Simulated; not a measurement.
## Run report: AlH4O2 (charge +1), nudged elastic band

System: AlH4O2, charge +1, SMILES [OH][AlH][OH2+].
Method: RKS BHLYP/cc-pVDZ.

It belongs to a series of runs on one base structure; here: band between the two ends. Figures and captions count atoms from 1; the log counts them from 0 in places.

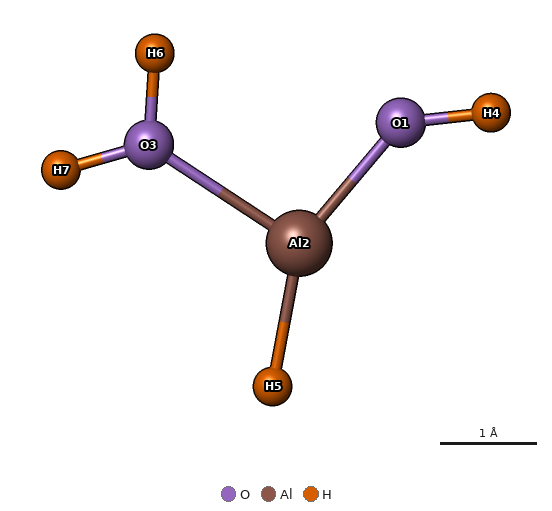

Fig. 1: The input geometry (ball-and-stick view, seen on its broad side; atoms are numbered from 1 in the order of the input). Sticks mark near contacts. Bond lengths as drawn: Al–H 1.54 Å, Al–O 1.67 to 1.89 Å and H–O 0.95 to 0.97 Å.

**The input**
```yaml
crystal:
  periodic: [false, false, false]
  atoms:
    - { symbol: O, position_ang: [-1.200057, -1.006601, -0.183723] }
    - { symbol: Al, position_ang: [-0.071923, 0.052433, -0.807645] }
    - { symbol: O, position_ang: [0.731905, 0.51119, 0.838272] }
    - { symbol: H, position_ang: [-1.897698, -1.558128, -0.529513] }
    - { symbol: H, position_ang: [0.572095, 0.776298, -2.006968] }
    - { symbol: H, position_ang: [0.404127, 0.113124, 1.657628] }
    - { symbol: H, position_ang: [1.461541, 1.111684, 1.031949] }
total_charge: 1
basis:
  gaussian: { orbitals: cc-pVDZ }
hamiltonian:
  xc: { name: BHLYP }
neb:
  order_check: false
  images: 5
  f_tol: 0.05
  max_iterations: 60
  initial_path: idpp
  final_atoms:
    - { symbol: O, position_ang: [-1.20106709, -1.00756707, -0.18325386] }
    - { symbol: Al, position_ang: [-0.07237882, 0.05183267, -0.8064143] }
    - { symbol: O, position_ang: [0.73243459, 0.51163403, 0.83851083] }
    - { symbol: H, position_ang: [-1.89807189, -1.55804931, -0.53196092] }
    - { symbol: H, position_ang: [0.57127002, 0.77535046, -2.00534348] }
    - { symbol: H, position_ang: [1.4623206, 1.11257813, 1.02998719] }
    - { symbol: H, position_ang: [0.40548258, 0.11422108, 1.65847454] }
```

Run on 1 thread of Intel Xeon (Sapphire Rapids), 10 GiB of memory available, shared host.

Run as:
```bash
dft run input.yaml --threads 1 --pin off --max-ram 2048MiB --backend cpu --events-out ev --progress --plain --runs-dir out
```

**The program's output**
```
Engine: dft, x86_64-unknown-linux-gnu
Functional definition: BHLYP
  parameter a = 0.5
  exchange = (1 - a)*b88_x + a*exact_x
  correlation = lyp_c
695 factors; integrals over basis functions are off by at most 3.3e-4 eV
mean field evaluation 1: about -10735.0157 eV, gradient 9.1e1 eV
mean field evaluation 2: about -10719.1067 eV, gradient 1.2e2 eV
mean field evaluation 4: about -10749.2655 eV, gradient 7.1e0 eV
mean field evaluation 8: about -10749.3469 eV, gradient 1.3e-2 eV
mean field -10749.34685744 eV, -395.0312108419 hartree, gradient 1.8e-5 eV, S^2 0.000000; 0 other end points of the search recorded, 0 dependent functions left out
the calculation of the forces begins
reference -10749.34700714 eV, -395.0312163433 hartree; 16, 16 occupied and 50, 50 virtual orbitals, 695 factors
695 factors; integrals over basis functions are off by at most 5.4e-4 eV
mean field evaluation 16: about -10719.0960 eV, gradient 1.2e2 eV
mean field -10749.34685947 eV, -395.0312109167 hartree, gradient 1.8e-5 eV, S^2 0.000000; 0 other end points of the search recorded, 0 dependent functions left out
[... from here on the field's lines of each further geometry are left out, up to the last ...]
NEB iter   1: max|band force component| = 5.394e-1 eV/Å  barrier→ = 0.3115 eV  barrier← = 0.3115 eV  Δτ_max = 0.0578 Å  (161 SCF iters)
NEB iter   2: max|band force component| = 2.617e-1 eV/Å  barrier→ = 0.2661 eV  barrier← = 0.2661 eV  CI = image 3  Δτ_max = 0.1062 Å  (115 SCF iters)
NEB iter   3: max|band force component| = 8.620e-2 eV/Å  barrier→ = 0.2428 eV  barrier← = 0.2428 eV  CI = image 3  Δτ_max = 0.0334 Å  (124 SCF iters)
the calculation of the forces begins
reference -10749.28113864 eV, -395.0287957207 hartree; 16, 16 occupied and 50, 50 virtual orbitals, 695 factors
695 factors; integrals over basis functions are off by at most 4.3e-4 eV
mean field -10749.10582896 eV, -395.0223532087 hartree, gradient 7.8e-6 eV, S^2 0.000000; 1 other end points of the search recorded, 0 dependent functions left out
the calculation of the forces begins
reference -10749.10597940 eV, -395.0223587374 hartree; 16, 16 occupied and 50, 50 virtual orbitals, 695 factors
NEB iter   4: max|band force component| = 3.992e-2 eV/Å  barrier→ = 0.2410 eV  barrier← = 0.2410 eV  CI = image 3  Δτ_max = 0.0000 Å  (236 SCF iters)
```

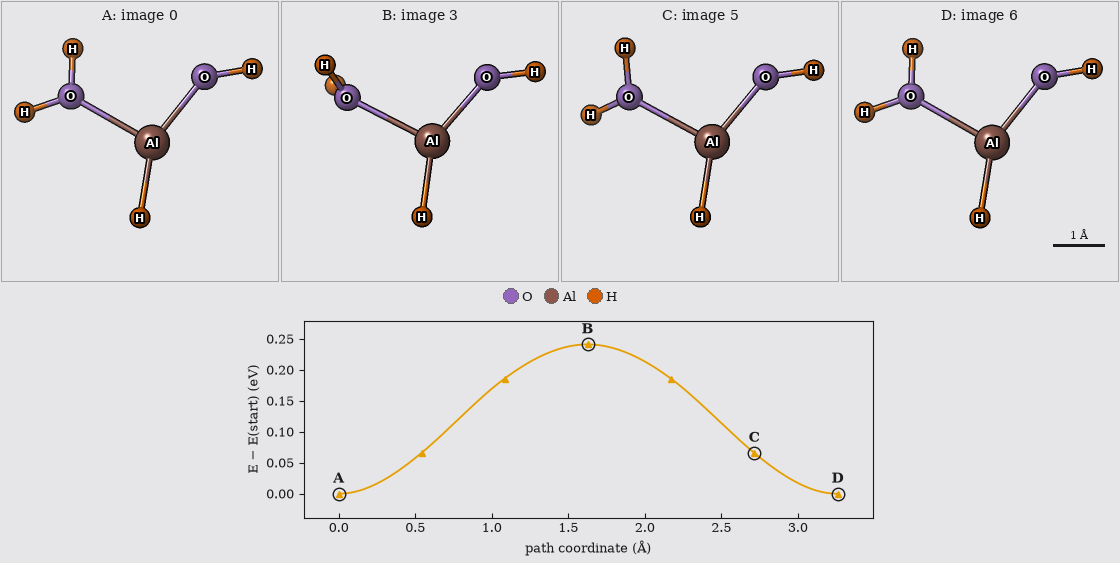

Fig. 2: Images of the last band (counted from 0; ball-and-stick, seen at a tilt) above the energy along the path; the line is a cubic interpolation that uses the forces. The highest image is number 3, 0.241 eV above the start and 0.241 eV above the end (the climbing image); start and end have the same energy. The path is 3.26 Å long. The band converged in 4 iterations.

```
Total energy: -10749.10597940 eV, -395.0223587374 hartree
Atom 0 at    -1.545944    -0.368142    -0.126279 Å, force    -0.014974     0.006110     0.032077 eV/Å
Atom 1 at    -0.049231    -0.065890    -0.794960 Å, force     0.014629    -0.027471    -0.021295 eV/Å
Atom 2 at     1.006205     0.302532     0.772978 Å, force     0.002650    -0.009609     0.039914 eV/Å
Atom 3 at    -2.411108    -0.604842    -0.452653 Å, force     0.001754     0.004211    -0.013627 eV/Å
Atom 4 at     0.799599     0.007553    -2.078913 Å, force     0.000533     0.016943     0.001323 eV/Å
Atom 5 at     1.269958    -0.390621     1.394331 Å, force     0.001121     0.007940    -0.015261 eV/Å
Atom 6 at     0.930511     1.119409     1.285495 Å, force    -0.005714     0.001876    -0.023131 eV/Å
Dipole moment:     0.439688     0.129522     0.268166 e Å
this run last wrote the band of iteration 4 to [file]
```

**The last band as extended XYZ (Å, eV, eV/Å)**
```
7
Properties=species:S:1:pos:R:3:forces:R:3 image=0 energy=-10749.34686
O    -1.2001   -1.0066   -0.1837   -0.0139  -0.0120  -0.0006
Al   -0.0719    0.0524   -0.8076    0.0080   0.0078  -0.0068
O     0.7319    0.5112    0.8383    0.0005   0.0003   0.0011
H    -1.8977   -1.5581   -0.5295    0.0080   0.0066   0.0025
H     0.5721    0.7763   -2.0070   -0.0028  -0.0035   0.0077
H     0.4041    0.1131    1.6576    0.0021   0.0024  -0.0037
H     1.4615    1.1117    1.0319   -0.0018  -0.0015  -0.0004
7
Properties=species:S:1:pos:R:3:forces:R:3 image=1 energy=-10749.28090
O    -1.3475   -0.8207   -0.1587    0.0058  -0.0258   0.0306
Al   -0.0590    0.0180   -0.8036    0.0055  -0.0036  -0.0106
O     0.8540    0.4066    0.8162   -0.0393  -0.0076  -0.0042
H    -2.1338   -1.2479   -0.4896    0.0222  -0.0326  -0.0124
H     0.6824    0.5517   -2.0443   -0.0160   0.0612   0.0099
H     0.6836   -0.1198    1.6097   -0.1146   0.0452   0.0396
H     1.3203    1.2121    1.0703    0.1364  -0.0369  -0.0530
7
Properties=species:S:1:pos:R:3:forces:R:3 image=2 energy=-10749.16101
O    -1.4636   -0.6090   -0.1354   -0.0083  -0.0259   0.0328
Al   -0.0510   -0.0243   -0.7998    0.0094  -0.0112  -0.0199
O     0.9527    0.3466    0.7905   -0.0082  -0.0234   0.0339
H    -2.2974   -0.9377   -0.4633    0.0148  -0.0272  -0.0141
H     0.7536    0.2879   -2.0761   -0.0129   0.0639   0.0026
H     0.9797   -0.2852    1.5223   -0.1074   0.0070   0.0392
H     1.1260    1.2216    1.1618    0.1126   0.0168  -0.0745
7
Properties=species:S:1:pos:R:3:forces:R:3 image=3 energy=-10749.10583
O    -1.5459   -0.3681   -0.1263   -0.0150   0.0061   0.0321
Al   -0.0492   -0.0659   -0.7950    0.0146  -0.0275  -0.0213
O     1.0062    0.3025    0.7730    0.0027  -0.0096   0.0399
H    -2.4111   -0.6048   -0.4527    0.0018   0.0042  -0.0136
H     0.7996    0.0076   -2.0789    0.0005   0.0169   0.0013
H     1.2700   -0.3906    1.3943    0.0011   0.0079  -0.0153
H     0.9305    1.1194    1.2855   -0.0057   0.0019  -0.0231
7
Properties=species:S:1:pos:R:3:forces:R:3 image=4 energy=-10749.16101
O    -1.5923   -0.1045   -0.1443   -0.0078   0.0372   0.0209
Al   -0.0538   -0.1105   -0.7865    0.0058  -0.0204  -0.0071
O     0.9969    0.2334    0.7803   -0.0010  -0.0223   0.0101
H    -2.4768   -0.2321   -0.4796   -0.0020   0.0333  -0.0127
H     0.8326   -0.2756   -2.0363    0.0086  -0.0381   0.0115
H     1.5276   -0.4284    1.2433    0.1083   0.0467  -0.0603
H     0.7657    0.9177    1.4231   -0.1119  -0.0364   0.0376
7
Properties=species:S:1:pos:R:3:forces:R:3 image=5 energy=-10749.28099
O    -1.5825    0.1701   -0.1796    0.0005   0.0327   0.0169
Al   -0.0610   -0.1528   -0.7803    0.0064  -0.0055  -0.0054
O     0.9499    0.1035    0.8075   -0.0109  -0.0294  -0.0029
H    -2.4712    0.1809   -0.5268    0.0054   0.0388  -0.0063
H     0.8363   -0.5287   -1.9756    0.0032  -0.0520   0.0163
H     1.7159   -0.4009    1.1079    0.1012   0.0903  -0.0573
H     0.6126    0.6278    1.5469   -0.1058  -0.0750   0.0387
7
Properties=species:S:1:pos:R:3:forces:R:3 image=6 energy=-10749.34686
O    -1.2011   -1.0078   -0.1820   -0.0058  -0.0046  -0.0030
Al   -0.0728    0.0514   -0.8064   -0.0007  -0.0004  -0.0006
O     0.7329    0.5121    0.8378   -0.0023  -0.0013  -0.0050
H    -1.8983   -1.5585   -0.5300    0.0055   0.0042   0.0040
H     0.5701    0.7743   -2.0061    0.0014   0.0013  -0.0004
H     1.4628    1.1133    1.0285   -0.0035  -0.0037   0.0048
H     0.4064    0.1152    1.6582    0.0054   0.0047   0.0003
```

**Results in brief**

```json
{"quantity": "outcome", "value": "converged"}
{"quantity": "highest image above the start", "value": "0.241 eV"}
{"quantity": "highest image above the end", "value": "0.241 eV"}
{"quantity": "wall time", "value": "32 s"}
{"quantity": "peak memory", "value": "0.14 GiB"}
```

**Notes**

Whether the highest image is a saddle point, and of what order, was not checked.
